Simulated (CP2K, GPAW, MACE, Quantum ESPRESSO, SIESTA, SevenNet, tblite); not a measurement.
**Hcp Mg, size series (64 atoms) in SIESTA**

Wanted: SIESTA inputs and outputs for hcp Mg, size series (64 atoms), checked against a plane-wave reference.

Calculated with SIESTA 5.4.2; the method is named at each step.

### Step 1. The starting structure

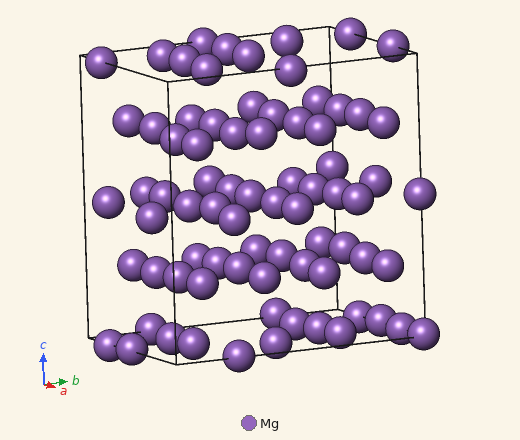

The starting structure, seen slightly off an axis (magnesium purple). Some periodic images of atoms are drawn too.

The cell holds 64 atoms: 64 Mg. Cell: a = 12.836 Å, b = 12.836 Å, c = 10.422 Å, α = 90.0°, β = 90.0°, γ = 120.0°. It derives from Mg (hcp), repeated 4×4×2. Hcp Mg (a = 3.209 Å, c = 5.211 Å), 4 x 4 x 2 conventional cells; every coordinate displaced by a Gaussian of 0.05 Å. Then every atom was moved at random, 0.03 Å r.m.s. a Cartesian component.

The yardstick, on the same geometry:

```
method                 : Kohn-Sham DFT, PBE, SSSP efficiency 1.3.0 pseudopotentials, plane waves (Quantum ESPRESSO 7.5); sssp-pbe-1.3.0-efficiency, cutoffs 45/360 Ry, Γ point
r.m.s. force component : 0.1781 eV/Å
longest force          : 0.7395 eV/Å
pressure               : -0.493 GPa
time                   : 46 s on 4 MPI ranks of Arm Neoverse V2, shared host
CPU time               : 3 min
```

### Step 2. PBE, DZP, shift 0.01 Ry, mesh 500 Ry

Method: Kohn-Sham DFT, PBE, PseudoDojo 0.4.1 norm-conserving pseudopotentials (converted to PSML), numerical atomic orbitals (DZP), diagonalisation.

The .psml files are PseudoDojo norm-conserving potentials that we converted to this format, checked against plane waves on the same files for H, C, O, Si, Ge and Ca alone.

File input.fdf:

```
SystemLabel cell
NumberOfAtoms 64
NumberOfSpecies 1
%block ChemicalSpeciesLabel
  1 12 Mg
%endblock ChemicalSpeciesLabel
LatticeConstant 1.0 Ang
%block LatticeVectors
  12.83600 0.00000 0.00000
  -6.41800 11.11630 0.00000
  0.00000 0.00000 10.42200
%endblock LatticeVectors
PAO.BasisSize DZP
PAO.EnergyShift 0.01 Ry
XC.Functional GGA
XC.Authors PBE
MeshCutoff 500 Ry
%block kgrid_Monkhorst_Pack
  1 0 0 0.0
  0 1 0 0.0
  0 0 1 0.0
%endblock kgrid_Monkhorst_Pack
SolutionMethod diagon
OccupationFunction FD
ElectronicTemperature 580 K
SCF.Mixer.Method Pulay
SCF.Mixer.Weight 0.05
SCF.Mixer.History 8
SCF.Mix Hamiltonian
MaxSCFIterations 300
SCF.DM.Tolerance 1e-04
SCF.H.Tolerance 1.0e-3 eV
WriteForces T
Write.HirshfeldPop T
Write.VoronoiPop T
Write.DM F
Write.H F
XML.Write F
AtomicCoordinatesFormat Fractional
%block AtomicCoordinatesAndAtomicSpecies
  0.99358 0.99469 0.00744 1
  0.07676 0.16214 0.24844 1
  0.99879 0.99553 0.50321 1
  0.08460 0.15770 0.75997 1
  0.99644 0.25298 0.00524 1
  0.08289 0.41733 0.24353 1
  0.00141 0.24869 0.48777 1
  0.08352 0.40908 0.73515 1
  0.99842 0.49420 0.99023 1
  0.07127 0.65780 0.24912 1
  0.00247 0.50274 0.50154 1
  0.08215 0.66023 0.75733 1
  0.00774 0.75037 0.00946 1
  0.08165 0.91347 0.25190 1
  0.99470 0.74695 0.51016 1
  0.08850 0.91681 0.75017 1
  0.24642 0.99878 0.99708 1
  0.32611 0.16600 0.24590 1
  0.26085 0.00515 0.50387 1
  0.33553 0.17439 0.75601 1
  0.24468 0.24743 0.99626 1
  0.33269 0.41133 0.25467 1
  0.23983 0.23926 0.49876 1
  0.33020 0.41540 0.74212 1
  0.25301 0.50260 0.99367 1
  0.33376 0.66696 0.25496 1
  0.24770 0.50301 0.49386 1
  0.32641 0.65501 0.75132 1
  0.24356 0.74444 0.99737 1
  0.33625 0.91788 0.25729 1
  0.25266 0.74987 0.49492 1
  0.33614 0.91621 0.74514 1
  0.50361 0.99698 0.00889 1
  0.58402 0.16625 0.25370 1
  0.49966 0.99315 0.50096 1
  0.58428 0.16916 0.73991 1
  0.49618 0.24616 0.00263 1
  0.57525 0.41120 0.26019 1
  0.49469 0.24761 0.48835 1
  0.57740 0.41082 0.73646 1
  0.49998 0.49964 0.99424 1
  0.58383 0.67280 0.24405 1
  0.49524 0.49323 0.49904 1
  0.57786 0.66637 0.74777 1
  0.50100 0.74980 0.00691 1
  0.57902 0.91538 0.24522 1
  0.50294 0.74499 0.49819 1
  0.58958 0.90837 0.75428 1
  0.74497 0.99410 0.00268 1
  0.82874 0.17391 0.25336 1
  0.75763 0.00453 0.49625 1
  0.83455 0.16800 0.74484 1
  0.75102 0.24392 0.99559 1
  0.83544 0.42041 0.24957 1
  0.76239 0.25818 0.50586 1
  0.84063 0.42316 0.75959 1
[... 4 atom lines left out ...]
  0.74524 0.74834 0.01365 1
  0.83735 0.91411 0.24206 1
  0.75148 0.75449 0.50507 1
  0.83036 0.91672 0.74691 1
%endblock AtomicCoordinatesAndAtomicSpecies
```

Run with:

```console
OMP_NUM_THREADS=1 mpirun -np 2 siesta < input.fdf > output.txt
```

What it wrote:

```text
Version         : 5.4.2
reinit: System Name:
reinit: System Label: cell
initatom: Reading input for the pseudopotentials and atomic orbitals ----------
Species number:   1 Atomic number:   12 Label: Mg
Ground state valence configuration (from tables):   3s02  3p00  3d00  4f00
---- Processing specs for species: Mg
GGA--PBE XC_GGA_X_PBE--XC_GGA_C_PBE pb
Semicore shell(s) with  8 electrons included in the valence for Mg
Semicore shell(s): 2s 2p
Fallback to non-perturbative polarization scheme for Mg
Please see the manual if this is not desired in principle
Mg pseudopotential only contains V_ls up to l=1 -- lmxkb reset.
Using PAO.SplitTailNorm
%block ChemicalSpeciesLabel
    1   12 Mg                      # Species index, atomic number, species label
%endblock ChemicalSpeciesLabel
%block PAO.Basis                 # Define Basis set
Mg                    4                    # Species label, number of l-shells
 n=2   0   1                         # n, l, Nzeta
   2.332
   1.000
 n=3   0   2                         # n, l, Nzeta
   7.124      5.248
   1.000      1.000
 n=2   1   1                         # n, l, Nzeta
   2.593
   1.000
 n=3   1   1                         # n, l, Nzeta
   7.124
   1.000
%endblock PAO.Basis
coor:   Atomic-coordinates input format  =     Fractional
siesta: System type = bulk
initatomlists: Number of atoms, orbitals, and projectors:     64   576   512
siesta: ******************** Simulation parameters ****************************
Total number of electrons:   640.000000
Total ionic charge:   640.000000
 Kpoints in:            1 . Kpoints trimmed:            1
siesta: k-grid: Number of k-points = 1
siesta: k-points from Monkhorst-Pack grid
siesta: k-cutoff (effective) =     5.211 Ang
siesta: k-point supercell and displacements
siesta: k-grid:     1     0     0      0.000
siesta: k-grid:     0     1     0      0.000
siesta: k-grid:     0     0     1      0.000
                     ====================================
                        Single-point calculation
                     ====================================
outcell: Unit cell vectors (Ang):
       12.836000    0.000000    0.000000
       -6.418000   11.116300    0.000000
        0.000000    0.000000   10.422000
outcell: Cell vector modules (Ang)   :   12.836000   12.835998   10.422000
outcell: Cell angles (23,13,12) (deg):     90.0000     90.0000    120.0000
outcell: Cell volume (Ang**3)        :   1487.1030
Gamma-point calculation with multiply-connected orbital pairs
Gamma-point calculation with multiply-connected orbital pairs
Folding of H and S implicitly performed
Folding of H and S implicitly performed
new_DM -- step:     1
Initializing Density Matrix...
Attempting to read DM from file... Failed...
DM filled with atomic data:
InitMesh: MESH = 150 x 150 x 144 = 3240000
InitMesh: Mesh cutoff (required, used) =   500.000   503.227 Ry
stepf: Fermi-Dirac step function
        iscf     Eharris(eV)        E_KS(eV)     FreeEng(eV)     dDmax    Ef(eV) dHmax(eV)
   scf:    1  -103277.768667  -103381.489069  -103381.808828  0.776008 -3.120700  3.432710
   scf:    2  -103381.839755  -103381.665188  -103381.987734  0.008806 -3.128849  3.200621
   scf:    3  -103383.737062  -103382.842565  -103383.234762  0.106657 -3.249623  0.789974
   scf:    4  -103382.908350  -103382.941805  -103383.329667  0.049522 -3.262423  0.274760
   scf:    5  -103382.957731  -103382.951490  -103383.340051  0.007015 -3.262152  0.185204
   scf:    6  -103382.965042  -103382.962494  -103383.349176  0.011466 -3.262767  0.066592
   scf:    7  -103382.971752  -103382.968530  -103383.351794  0.008304 -3.264473  0.047950
   scf:    8  -103382.968438  -103382.968515  -103383.352148  0.001100 -3.264732  0.030927
   scf:    9  -103382.967768  -103382.968213  -103383.352428  0.001731 -3.265077  0.014451
   scf:   10  -103382.967769  -103382.968010  -103383.352522  0.001044 -3.265607  0.004678
   scf:   11  -103382.967739  -103382.967877  -103383.352534  0.000423 -3.265903  0.002300
   scf:   12  -103382.967844  -103382.967860  -103383.352535  0.000046 -3.265955  0.001962
   scf:   13  -103382.967744  -103382.967803  -103383.352539  0.000220 -3.266230  0.000712
   scf:   14  -103382.967787  -103382.967795  -103383.352539  0.000049 -3.266305  0.000676
SCF Convergence by DM+H criterion
max |DM_out - DM_in|         :     0.0000494955
max |H_out - H_in|      (eV) :     0.0006764920
SCF cycle converged after 14 iterations
Using DM_out to compute the final energy and forces
siesta: E_KS(eV) =          -103382.9678
siesta: E_KS - E_eggbox =   -103382.9678
siesta: Atomic forces (eV/Ang):
     1    0.189834    0.026756   -0.526268
     2    0.018530    0.086966    0.001576
     3    0.095846    0.076399   -0.152140
     4   -0.386176    0.180847   -0.366501
     5    0.226106   -0.281435   -0.339771
     6    0.084628    0.066064    0.057596
     7    0.099452    0.007917    0.385910
     8   -0.145537   -0.045666    0.404544
     9    0.130068    0.086202    0.466371
    10    0.420682    0.368625    0.154817
    11    0.084544   -0.019085   -0.053303
    12   -0.044614    0.316622   -0.393267
[...]
60   -0.016819    0.112548    0.625171
    61    0.299341   -0.168149   -1.089145
    62   -0.342988    0.121726    0.773204
    63    0.029746   -0.331332   -0.504904
    64    0.311868   -0.047630    0.455048
----------------------------------------
   Tot   -0.085347   -0.175783   -0.038885
----------------------------------------
   Max    1.089145
   Res    0.282075    sqrt( Sum f_i^2 / 3N )
----------------------------------------
   Max    1.089145    constrained
Stress tensor Voigt[x,y,z,yz,xz,xy] (kbar):       -4.18       -3.97       -2.09        0.44       -0.29        0.48
(Free)E + p*V (eV/cell)  -103380.1825
Target enthalpy (eV/cell)  -103383.3525
siesta: Program's energy decomposition (eV):
siesta: Ebs     =    -28716.138867
siesta: Eions   =    126262.715352
siesta: Ena     =      8447.610232
siesta: Ekin    =     58861.164372
siesta: Enl     =    -31292.965556
siesta: DEna    =       603.838808
siesta: DUscf   =        17.784949
siesta: Ex      =    -12992.220717
siesta: Ec      =      -765.464530
siesta: Exc     =    -13757.685247
siesta: Eharris =   -103382.967787
siesta: Etot    =   -103382.967795
siesta: FreeEng =   -103383.352539
siesta: Final energy (eV):
siesta:  Band Struct. =  -28716.138867
siesta:       Kinetic =   58861.164372
siesta:       Hartree =   37771.345248
siesta:         Exch. =  -12992.220717
siesta:         Corr. =    -765.464530
siesta:   Exch.-corr. =  -13757.685247
siesta:  Ion-electron = -145254.820735
siesta:       Ion-ion =  -41002.971433
siesta:         Total = -103382.967795
siesta:         Fermi =      -3.266305
siesta: Stress tensor (static) (eV/Ang**3):
siesta:    -0.002608    0.000298   -0.000183
siesta:     0.000298   -0.002480    0.000272
siesta:    -0.000183    0.000272   -0.001307
siesta: Cell volume =       1487.102953 Ang**3
siesta: Pressure (static):
siesta:                Solid            Molecule  Units
siesta:           0.00002322         -0.00007896  Ry/Bohr**3
siesta:           0.00213170         -0.00724993  eV/Ang**3
siesta:           3.41535856        -11.61567156  kBar
    Orbital volume contribution        =          44.516897 eV
    (Free)E + p_basis*V_orbitals       =     -103338.835642 eV
    (Free)Eharris+ p_basis*V_orbitals  =     -103338.835635 eV
Hirshfeld Atomic Populations:
Atom #   charge [q] valence [e]  Species
     1     0.000418    9.999582  Mg
     2    -0.001750   10.001750  Mg
     3    -0.002894   10.002894  Mg
     4     0.000188    9.999812  Mg
     5     0.002517    9.997483  Mg
     6     0.002192    9.997808  Mg
     7    -0.002083   10.002083  Mg
     8    -0.000606   10.000606  Mg
     9    -0.002342   10.002342  Mg
    10    -0.000237   10.000237  Mg
    11    -0.003889   10.003889  Mg
    12    -0.002325   10.002325  Mg
[...]
--------------------
 Total     0.000033
Voronoi Atomic Populations:
Atom #   charge [q] valence [e]  Species
[...]
60     0.006908    9.993092  Mg
    61     0.003439    9.996561  Mg
    62     0.006452    9.993548  Mg
    63    -0.003017   10.003017  Mg
    64    -0.005385   10.005385  Mg
--------------------
 Total     0.000033
```

Hardware: 2 MPI ranks of Arm Neoverse V2, shared host.

Banners, paths, timers and routine set-up lines are dropped from the logs unmarked, and long logs keep their key lines alone; longer cuts are marked.

Compared with the plane-wave run:

* r.m.s. force component: 0.2821 eV/Å
* r.m.s. difference of force components: 105.4 meV/Å
* longest difference of force vectors: 402.9 meV/Å
* force difference over r.m.s. force: 59.21 %
* slope of forces against the reference's: 1.579
* correlation of force components: 0.997
* pressure: 0.3415 GPa
* pressure difference: 0.8345 GPa

This run lies far from the reference in forces at the same functional. Basis and potentials both differ; the latter hold 640 valence electrons against the reference's 128.

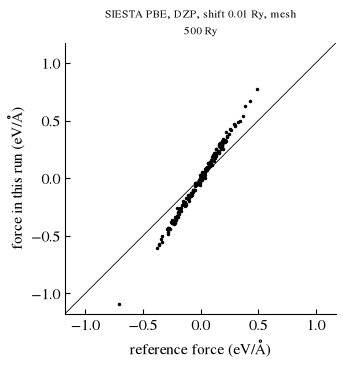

Force components against those of the reference; the line marks equality.

Local excerpt of 13 atoms (numbers count through the whole input) about Mg61, which bears the longest force; x, y, z are measured from there.

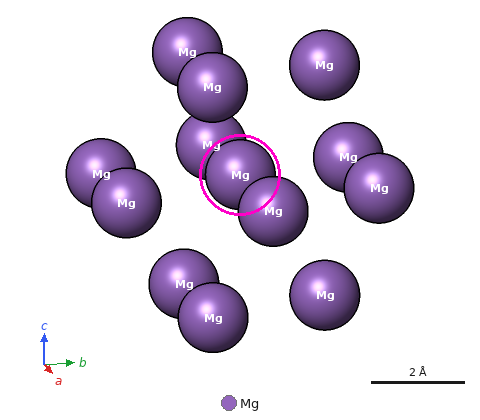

The atoms of the table, within 3.4 Å (arrows a, b, c point along x, y, z); some may hide others; the central atom is ringed.

| atom | x | y | z | distance (Å) | Hirshfeld charge (e) | Fx | Fy | Fz (eV/Å) |
| --- | --- | --- | --- | --- | --- | --- | --- | --- |
| Mg61 | 0.00 | 0.00 | 0.00 | 0.00 | 0.00 | 0.30 | -0.17 | -1.09 |
| Mg42 | -1.59 | -0.84 | 2.40 | 3.00 | 0.00 | 0.14 | -0.43 | 0.54 |
| Mg62 | 0.12 | 1.84 | 2.38 | 3.01 | 0.00 | -0.34 | 0.12 | 0.77 |
| Mg58 | 1.63 | -0.96 | 2.37 | 3.04 | 0.00 | -0.10 | 0.04 | 0.67 |
| Mg45 | -3.14 | 0.02 | -0.07 | 3.15 | 0.00 | -0.27 | -0.20 | -0.43 |
| Mg49 | -1.58 | 2.73 | -0.11 | 3.16 | 0.00 | 0.22 | 0.29 | -0.19 |
| Mg1 | 1.61 | 2.74 | -0.06 | 3.18 | 0.00 | 0.19 | 0.03 | -0.53 |
| Mg41 | -1.55 | -2.76 | -0.20 | 3.18 | 0.00 | 0.02 | -0.13 | 0.06 |
| Mg44 | -1.62 | -0.91 | -2.77 | 3.34 | -0.01 | 0.32 | -0.26 | 0.29 |
| Mg60 | 1.61 | -0.94 | -2.77 | 3.34 | 0.01 | -0.02 | 0.11 | 0.63 |
| Mg64 | 0.01 | 1.87 | -2.78 | 3.35 | 0.00 | 0.31 | -0.05 | 0.46 |
| Mg13 | 3.36 | 0.02 | -0.04 | 3.36 | 0.00 | -0.46 | -0.15 | -0.60 |
| Mg57 | 1.71 | -2.89 | -0.09 | 3.36 | 0.00 | -0.34 | 0.24 | -0.23 |

Forces lie 59 % from the reference's.

### Step 3. PBE, DZP, shift 0.02 Ry, mesh 500 Ry

Method: Kohn-Sham DFT, PBE, PseudoDojo 0.4.1 norm-conserving pseudopotentials (converted to PSML), numerical atomic orbitals (DZP), diagonalisation.

Edit input.fdf of step 2 so:

```diff
@@ -13,3 +13,3 @@
 PAO.BasisSize DZP
-PAO.EnergyShift 0.01 Ry
+PAO.EnergyShift 0.02 Ry
 XC.Functional GGA
```

What it wrote:

```text
Version         : 5.4.2
reinit: System Name:
reinit: System Label: cell
initatom: Reading input for the pseudopotentials and atomic orbitals ----------
Species number:   1 Atomic number:   12 Label: Mg
Ground state valence configuration (from tables):   3s02  3p00  3d00  4f00
---- Processing specs for species: Mg
GGA--PBE XC_GGA_X_PBE--XC_GGA_C_PBE pb
[... lines left out ...]
        iscf     Eharris(eV)        E_KS(eV)     FreeEng(eV)     dDmax    Ef(eV) dHmax(eV)
[... lines left out ...]
SCF Convergence by DM+H criterion
[... lines left out ...]
SCF cycle converged after 15 iterations
[... lines left out ...]
   Max    0.933750
[... lines left out ...]
   Max    0.933750    constrained
Stress tensor Voigt[x,y,z,yz,xz,xy] (kbar):       23.18       23.45       39.66        0.51       -0.32        0.43
[... lines left out ...]
siesta: FreeEng =   -103336.692464
[... lines left out ...]
siesta:         Fermi =      -2.725952
[... lines left out ...]
siesta:     0.000267    0.014633    0.000321
siesta:    -0.000198    0.000321    0.024757
siesta: Cell volume =       1487.102953 Ang**3
siesta: Pressure (static):
siesta:                Solid            Molecule  Units
siesta:          -0.00019552         -0.00027999  Ry/Bohr**3
siesta:          -0.01795213         -0.02570725  eV/Ang**3
siesta:         -28.76247529        -41.18755032  kBar
    Orbital volume contribution        =          34.174718 eV
    (Free)E + p_basis*V_orbitals       =     -103302.517746 eV
    (Free)Eharris+ p_basis*V_orbitals  =     -103302.517732 eV
Hirshfeld Atomic Populations:
Atom #   charge [q] valence [e]  Species
     1     0.000403    9.999597  Mg
     2    -0.001830   10.001830  Mg
     3    -0.003205   10.003205  Mg
[...]
--------------------
 Total     0.000040
Voronoi Atomic Populations:
Atom #   charge [q] valence [e]  Species
[...]
63    -0.002340   10.002340  Mg
    64    -0.005784   10.005784  Mg
--------------------
 Total     0.000040
```

Hardware: 2 MPI ranks.

Numbers from this run, and their distance from the reference:

| Item | Value |
| --- | --- |
| r.m.s. force component | 0.2321 eV/Å |
| r.m.s. difference of force components | 58.03 meV/Å |
| longest difference of force vectors | 233 meV/Å |
| force difference over r.m.s. force | 32.59 % |
| slope of forces against the reference's | 1.296 |
| correlation of force components | 0.9946 |
| pressure | -2.876 GPa |
| pressure difference | -2.383 GPa |

This run lies far from the reference in forces at the same functional. Basis and potentials both differ; the latter hold 640 valence electrons against the reference's 128.

Against the first run (59 %), the force difference from the reference is 33 %: tighter orbitals come nearer here, likely by a cancellation of errors.

(Part 1 of 2 ends here.)

[Also dropped from logs without a mark: logging warnings of Python, and SIESTA's first energy breakdown and zero terms.]

[Logs are printed without paths, hosts, clocks, repeated set-up lines and the standing remarks that a program may print on its own settings, such as how far it seeks lower states.]

[Hosts, paths, dates, database ids (printed as entryN), source tags and the programs' standing remarks are cut or masked in the printed files.]
